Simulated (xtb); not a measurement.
**Run report: C2H4F2O2, frequency calculation**

System: C2H4F2O2.
Method: GFN1-xTB (xtb 6.7.1).

The geometry was optimised with GFN1-xTB.

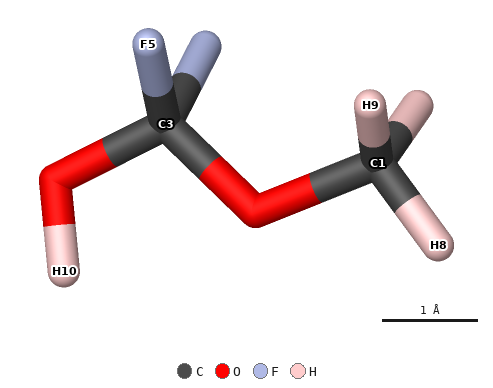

Figure 1. The structure as given in the input (stick view, seen at a tilt; atoms are numbered from 1 in the order of the input). Bond lengths as drawn: C–F 1.36 Å, C–H 1.09 Å, C–O 1.34 to 1.43 Å and H–O 0.97 Å.

### Input file (mol.xyz)
```
10
start
C     -0.459924    -1.107350     0.741655
O      0.310047    -0.498129    -0.297830
C      0.213293     0.849482    -0.395958
O      0.970677     1.321381    -1.401810
F     -1.085311     1.222801    -0.569828
F      0.570435     1.440205     0.778254
H     -0.151858    -0.723625     1.718560
H     -0.261916    -2.177289     0.683244
H     -1.525918    -0.916141     0.587860
H      1.420475     0.588674    -1.844156
```

### File xcontrol
```
$hess
   sccacc=0.05
$end
```

Launched with:
```bash
xtb mol.xyz --input xcontrol --hess -c 0 --gfn 1 | tee xtb.out
```

### Log
```
* xtb version 6.7.1
   ID    Z sym.   atoms
    1    6 C      1, 3
    2    8 O      2, 4
    3    9 F      5, 6
    4    1 H      7-10

           -------------------------------------------------
          |                Calculation Setup                |
           -------------------------------------------------

          program call               : xtb mol.xyz --input xcontrol --hess -c 0 --gfn 1
          coordinate file            : mol.xyz
          omp threads                :                     1

           -------------------------------------------------
          |                 G F N 1 - x T B                 |
           -------------------------------------------------

      * Hamiltonian:
        H0-scaling (s, p, d)           1.850000    2.250000    2.000000
        zeta-weighting                 0.000000
      * Dispersion:
        s8                             2.400000
        a1                             0.630000
        a2                             5.000000
        s9                             0.000000
      * Repulsion:
        kExp                           1.500000
        rExp                           1.000000
      * Coulomb:
        alpha                          2.000000
        third order                    atomic
        anisotropic                    false
      * Halogen bond correction:
        rad-scale                      1.300000
        damping                        0.440000

          ...................................................
          :                      SETUP                      :
          :.................................................:
          :  # basis functions                  32          :
          :  # atomic orbitals                  32          :
          :  # shells                           20          :
          :  # electrons                        38          :
          :  # halogen bonds                     0          :
          :  max. iterations                   250          :
          :  Hamiltonian                  GFN1-xTB          :
          :  restarted?                      false          :
          :  GBSA solvation                  false          :
          :  PC potential                    false          :
          :  electronic temp.          300.0000000     K    :
          :  accuracy                    1.0000000          :
          :  -> integral cutoff          0.2500000E+02      :
          :  -> integral neglect         0.1000000E-07      :
          :  -> SCF convergence          0.1000000E-05 Eh   :
          :  -> wf. convergence          0.2000000E-04 e    :
          :  Broyden damping             0.4000000          :
          :  net charge                          0          :
          :  unpaired electrons                  0          :
          ...................................................

 iter      E             dE          RMSdq      gap      omega  full diag
   1    -26.0436774 -0.260437E+02  0.705E+00    9.29       0.0  T
   2    -26.2020895 -0.158412E+00  0.396E+00    9.32       1.0  T
   3    -26.2046244 -0.253488E-02  0.184E+00    9.39       1.0  T
   4    -26.2068734 -0.224902E-02  0.172E-01    9.43       1.0  T
   5    -26.2071122 -0.238833E-03  0.358E-02    9.42       1.0  T
   6    -26.2071245 -0.122874E-04  0.189E-02    9.42       1.7  T
   7    -26.2071285 -0.401459E-05  0.615E-03    9.42       5.1  T
   8    -26.2071290 -0.513680E-06  0.224E-04    9.42     140.9  T
   9    -26.2071290 -0.498321E-09  0.850E-05    9.42     372.2  T
  10    -26.2071290 -0.876064E-10  0.625E-06    9.42    5061.7  T

   *** convergence criteria satisfied after 10 iterations ***

         #    Occupation            Energy/Eh            Energy/eV
      -------------------------------------------------------------
         1        2.0000           -0.8911820             -24.2503
       ...           ...                  ...                  ...
        13        2.0000           -0.5619339             -15.2910
        14        2.0000           -0.5584571             -15.1964
        15        2.0000           -0.5501954             -14.9716
        16        2.0000           -0.5422402             -14.7551
        17        2.0000           -0.5414481             -14.7336
        18        2.0000           -0.5237458             -14.2518
        19        2.0000           -0.5034485             -13.6995 (HOMO)
        20                         -0.1573888              -4.2828 (LUMO)
        21                         -0.1336663              -3.6372
        22                         -0.0901181              -2.4522
        23                         -0.0877201              -2.3870
        24                         -0.0214974              -0.5850
       ...                                ...                  ...
        32                          0.3913164              10.6483
      -------------------------------------------------------------
                  HL-Gap            0.3460597 Eh            9.4168 eV
             Fermi-level           -0.3304186 Eh           -8.9911 eV

 SCC (total)                   0 d,  0 h,  0 min,  0.015 sec
 SCC setup                      ...        0 min,  0.000 sec (  1.066%)
 Dispersion                     ...        0 min,  0.000 sec (  0.426%)
 classical contributions        ...        0 min,  0.000 sec (  0.164%)
 integral evaluation            ...        0 min,  0.003 sec ( 22.422%)
 iterations                     ...        0 min,  0.004 sec ( 25.824%)
 molecular gradient             ...        0 min,  0.007 sec ( 48.408%)
 printout                       ...        0 min,  0.000 sec (  1.538%)

         :::::::::::::::::::::::::::::::::::::::::::::::::::::
         ::                     SUMMARY                     ::
         :::::::::::::::::::::::::::::::::::::::::::::::::::::
         :: total energy             -26.095586136979 Eh    ::
         :: gradient norm              0.000060199646 Eh/a0 ::
         :: HOMO-LUMO gap              9.416763901128 eV    ::
         ::.................................................::
         :: SCC energy               -26.207129024568 Eh    ::
         :: -> electrostatic           0.120900000074 Eh    ::
         :: repulsion energy           0.113922409670 Eh    ::
         :: dispersion energy         -0.002379522081 Eh    ::
         :: halogen bond corr.         0.000000000000 Eh    ::
         :: add. restraining           0.000000000000 Eh    ::
         :: total charge              -0.000000000000 e     ::
         :::::::::::::::::::::::::::::::::::::::::::::::::::::

           -------------------------------------------------
          |                Numerical Hessian                |
           -------------------------------------------------
step length          :   0.00500
SCC accuracy         :   0.05000
Hessian scale factor :   1.00000
frozen atoms in %    :   0.00000    0
RMS gradient         :   0.00006
estimated CPU  time      0.01 min

writing file <hessian>.

 projected vibrational frequencies (cm⁻¹)
eigval :       -0.00    -0.00    -0.00    -0.00     0.00     0.00
eigval :       79.13    98.61   143.58   231.56   409.53   415.72
eigval :      535.54   577.29   636.88   837.28   974.94  1015.84
eigval :     1144.63  1172.36  1181.35  1244.20  1255.91  1416.98
eigval :     1451.02  1460.42  3012.98  3047.07  3093.45  3614.75
           -------------------------------------------------
          |                Property Printout                |
           -------------------------------------------------

    * Orbital Energies and Occupations

         #    Occupation            Energy/Eh            Energy/eV
      -------------------------------------------------------------
         1        2.0000           -0.8911820             -24.2503
       ...           ...                  ...                  ...
         7        2.0000           -0.6712960             -18.2669
         8        2.0000           -0.6555912             -17.8395
         9        2.0000           -0.6381192             -17.3641
        10        2.0000           -0.6079960             -16.5444
        11        2.0000           -0.6016898             -16.3728
        12        2.0000           -0.5828852             -15.8611
        13        2.0000           -0.5619339             -15.2910
        14        2.0000           -0.5584570             -15.1964
        15        2.0000           -0.5501954             -14.9716
        16        2.0000           -0.5422401             -14.7551
        17        2.0000           -0.5414480             -14.7336
        18        2.0000           -0.5237458             -14.2518
        19        2.0000           -0.5034485             -13.6995 (HOMO)
        20                         -0.1573888              -4.2828 (LUMO)
        21                         -0.1336663              -3.6372
        22                         -0.0901181              -2.4522
        23                         -0.0877202              -2.3870
        24                         -0.0214973              -0.5850
        25                          0.0046001               0.1252
        26                          0.0247607               0.6738
        27                          0.1534812               4.1764
        28                          0.2251189               6.1258
        29                          0.2446112               6.6562
        30                          0.2651571               7.2153
       ...                                ...                  ...
        32                          0.3913163              10.6483
      -------------------------------------------------------------
                  HL-Gap            0.3460597 Eh            9.4168 eV
             Fermi-level           -0.3304187 Eh           -8.9911 eV

  Mulliken/CM5 charges         n(s)   n(p)   n(d)
     1C     0.17352  0.05344   0.976  2.850  0.000
     2O    -0.44887 -0.53931   1.669  4.779  0.000
     3C     0.81288  0.89155   0.911  2.276  0.000
     4O    -0.51360 -0.70752   1.665  4.848  0.000
     5F    -0.26998 -0.28765   1.825  5.445  0.000
     6F    -0.26963 -0.28730   1.824  5.445  0.000
     7H     0.04233  0.10296   0.958  0.000  0.000
     8H     0.04537  0.10552   0.955  0.000  0.000
     9H     0.04220  0.10279   0.958  0.000  0.000
    10H     0.38577  0.56553   0.614  0.000  0.000

Wiberg/Mayer (AO) data.
largest (>0.10) Wiberg bond orders for each atom

 ---------------------------------------------------------------------------
     #   Z sym  total        # sym  WBO       # sym  WBO       # sym  WBO
 ---------------------------------------------------------------------------
     1   6 C    3.878 --     8 H    0.987     9 H    0.984     7 H    0.984
                             2 O    0.900
     2   8 O    2.065 --     3 C    1.009     1 C    0.900
     3   6 C    3.816 --     4 O    1.034     2 O    1.009     6 F    0.880
                             5 F    0.880
     4   8 O    1.986 --     3 C    1.034    10 H    0.838
     5   9 F    1.022 --     3 C    0.880
     6   9 F    1.022 --     3 C    0.880
     7   1 H    1.010 --     1 C    0.984
     8   1 H    1.013 --     1 C    0.987
     9   1 H    1.010 --     1 C    0.984
    10   1 H    0.866 --     4 O    0.838
 ---------------------------------------------------------------------------

Topologies differ in total number of bonds
Writing topology from bond orders to xtbtopo.mol

 dipole moment from electron density (au)
     X       Y       Z
   0.1512  -1.3467   0.0221  total (Debye):    3.445

           -------------------------------------------------
          |               Frequency Printout                |
           -------------------------------------------------
 projected vibrational frequencies (cm⁻¹)
eigval :       -0.00    -0.00    -0.00    -0.00     0.00     0.00
eigval :       79.13    98.61   143.58   231.56   409.53   415.72
eigval :      535.54   577.29   636.88   837.28   974.94  1015.84
eigval :     1144.63  1172.36  1181.35  1244.20  1255.91  1416.98
eigval :     1451.02  1460.42  3012.98  3047.07  3093.45  3614.75
Molecule has the following symmetry elements: (sigma)
It seems to be the Cs point group
 reduced masses (amu)
   1: 13.35   2: 13.95   3: 14.98   4: 16.39   5: 16.26   6: 16.08   7:  6.69   8:  2.76
   9:  7.71  10: 12.20  11: 16.35  12: 15.50  13: 15.42  14: 17.36  15: 14.92  16: 16.31
  17:  7.92  18: 13.33  19: 14.03  20:  3.79  21:  4.95  22:  9.93  23: 11.13  24:  2.78
  25:  1.47  26:  1.48  27:  1.28  28:  2.00  29:  1.94  30:  1.88
 IR intensities (km·mol⁻¹)
   1:  2.57   2:  2.59   3:  0.50   4:  0.26   5:  0.16   6:  0.82   7:  0.79   8:198.73
   9:  0.81  10: 16.32  11:  7.28  12:  0.18  13: 18.16  14: 18.61  15:  6.44  16: 14.93
  17:274.85  18:545.60  19: 22.98  20:  2.89  21: 38.59  22:638.91  23:320.57  24: 25.89
  25:  8.62  26: 14.66  27: 16.75  28: 11.52  29:  7.70  30:106.90
 Raman intensities (Ä⁴*amu⁻¹)
   1:  0.00   2:  0.00   3:  0.00   4:  0.00   5:  0.00   6:  0.00   7:  0.00   8:  0.00
   9:  0.00  10:  0.00  11:  0.00  12:  0.00  13:  0.00  14:  0.00  15:  0.00  16:  0.00
  17:  0.00  18:  0.00  19:  0.00  20:  0.00  21:  0.00  22:  0.00  23:  0.00  24:  0.00
  25:  0.00  26:  0.00  27:  0.00  28:  0.00  29:  0.00  30:  0.00
 output can be read by thermo (or use thermo option).
 writing <g98.out> molden fake output.
 recommended (thermochemical) frequency scaling factor: 1.0
           -------------------------------------------------
          |             Thermodynamic Functions             |
           -------------------------------------------------

cs  symmetry found (for desy threshold:  0.10E+00) used in thermo

          ...................................................
          :                      SETUP                      :
          :.................................................:
          :  # frequencies                          24      :
          :  # imaginary freq.                       0      :
          :  linear?                             false      :
          :  only rotor calc.                    false      :
          :  symmetry                               cs      :
          :  rotational number                       1      :
          :  scaling factor                  1.0000000      :
          :  rotor cutoff                   50.0000000 cm⁻¹ :
          :  imag. cutoff                  -20.0000000 cm⁻¹ :
          :.................................................:

    mode    ω/cm⁻¹     T·S(HO)/kcal·mol⁻¹    T·S(FR)/kcal·mol⁻¹   T·S(vib)
   ------------------------------------------------------------------------
       1     79.13    -1.16648 ( 86.25%)    -0.92011 ( 13.75%)    -1.13260
       2     98.61    -1.03804 ( 93.80%)    -0.85500 (  6.20%)    -1.02669
       3    143.58    -0.82157 ( 98.55%)    -0.74380 (  1.45%)    -0.82044
       4    231.56    -0.55659 ( 99.78%)    -0.60231 (  0.22%)    -0.55669
   ------------------------------------------------------------------------

   temp. (K)  partition function   enthalpy   heat capacity  entropy
                                   cal/mol     cal/K/mol   cal/K/mol   J/K/mol
 298.15  VIB   42.3                 2531.970     16.166     15.778
         ROT  0.122E+06              888.752      2.981     26.251
         INT  0.515E+07             3420.723     19.147     42.029
         TR   0.939E+27             1481.254      4.968     39.641
         TOT                        4901.9766    24.1153    81.6704   341.7091

       T/K    H(0)-H(T)+PV         H(T)/Eh          T*S/Eh         G(T)/Eh
   ------------------------------------------------------------------------
    298.15    0.781180E-02    0.739949E-01    0.388043E-01    0.351906E-01
   ------------------------------------------------------------------------

         :::::::::::::::::::::::::::::::::::::::::::::::::::::
         ::                  THERMODYNAMIC                  ::
         :::::::::::::::::::::::::::::::::::::::::::::::::::::
         :: total free energy         -26.060395488631 Eh   ::
         ::.................................................::
         :: total energy              -26.095586136979 Eh   ::
         :: zero point energy           0.066183106038 Eh   ::
         :: G(RRHO) w/o ZPVE           -0.030992457690 Eh   ::
         :: G(RRHO) contrib.            0.035190648348 Eh   ::
         :::::::::::::::::::::::::::::::::::::::::::::::::::::

           -------------------------------------------------
          | TOTAL ENERGY              -26.095586136979 Eh   |
          | TOTAL ENTHALPY            -26.021591233955 Eh   |
          | TOTAL FREE ENERGY         -26.060395488631 Eh   |
          | GRADIENT NORM               0.000060125724 Eh/α |
          | HOMO-LUMO GAP               9.416763345588 eV   |
           -------------------------------------------------

------------------------------------------------------------------------
------------------------------------------------------------------------
 total:
 *  cpu-time:     0 d,  0 h,  0 min,  0.814 sec
 * ratio c/w:     0.987 speedup
 SCF:
 *  cpu-time:     0 d,  0 h,  0 min,  0.015 sec
 * ratio c/w:     0.951 speedup
 analytical hessian:
 *  cpu-time:     0 d,  0 h,  0 min,  0.786 sec
 * ratio c/w:     0.988 speedup
```

### File vibspectrum
```
$vibrational spectrum
#  mode     symmetry     wave number   IR intensity    selection rules
#                         cm**(-1)      (km*mol⁻¹)        IR
     1                      -0.00         0.00000          -
     2                      -0.00         0.00000          -
     3                      -0.00         0.00000          -
     4                      -0.00         0.00000          -
     5                       0.00         0.00000          -
     6                       0.00         0.00000          -
     7        a             79.13         0.78500         YES
     8        a             98.61       198.72622         YES
     9        a            143.58         0.81093         YES
    10        a            231.56        16.32067         YES
    11        a            409.53         7.28357         YES
    12        a            415.72         0.18225         YES
    13        a            535.54        18.16201         YES
    14        a            577.29        18.61049         YES
    15        a            636.88         6.44296         YES
    16        a            837.28        14.93301         YES
    17        a            974.94       274.84826         YES
    18        a           1015.84       545.60482         YES
    19        a           1144.63        22.98242         YES
    20        a           1172.36         2.88844         YES
    21        a           1181.35        38.58908         YES
    22        a           1244.20       638.91450         YES
    23        a           1255.91       320.57115         YES
    24        a           1416.98        25.88587         YES
    25        a           1451.02         8.61569         YES
    26        a           1460.42        14.66142         YES
    27        a           3012.98        16.75457         YES
    28        a           3047.07        11.52052         YES
    29        a           3093.45         7.69604         YES
    30        a           3614.75       106.90135         YES
$end
```

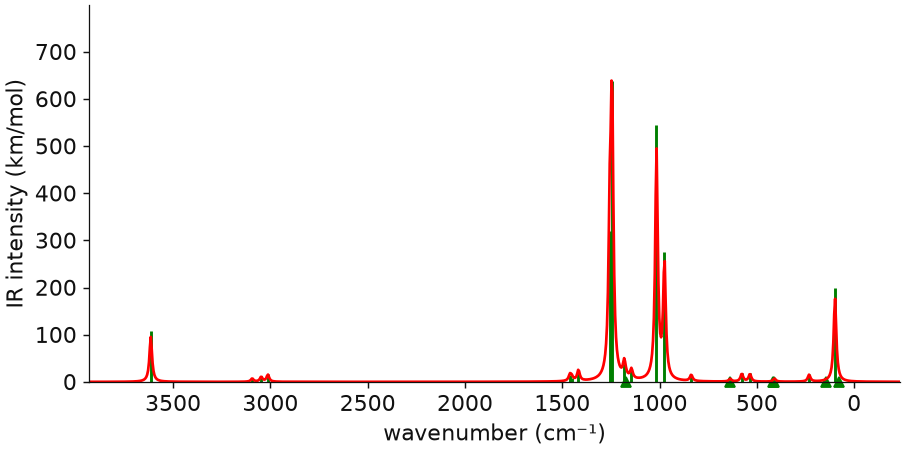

Figure 2. Harmonic infrared spectrum, unscaled: sticks (degenerate modes added up, dark ones marked on the axis) with a Lorentzian envelope of 16 cm⁻¹ full width, scaled to the tallest stick. 24 modes from 79 to 3615 cm⁻¹, none imaginary. The strongest line is at 1244 cm⁻¹ (639 km/mol).

### Key numbers

```tsv
quantity	value
outcome	converged
electrons treated	38
total energy	−26.095586 hartree
dispersion energy	−0.002380 hartree
basis functions	32
HOMO	−13.70 eV
LUMO	−4.28 eV
zero-point energy	0.066183 hartree
dipole moment	3.44 D
wavenumbers, lowest and highest	79 and 3615 cm⁻¹
hardware	1 thread of Intel Xeon @ 2.70GHz, 189 GiB of memory available, shared host
wall time	0.87 s
peak memory	0.071 GiB
```

### Notes

Settings chosen away from the usual ones: method = gfn1-xtb; task = frequencies; x = {"hess_scc_accuracy": 0.05}; geo = {"prev": "A"}.
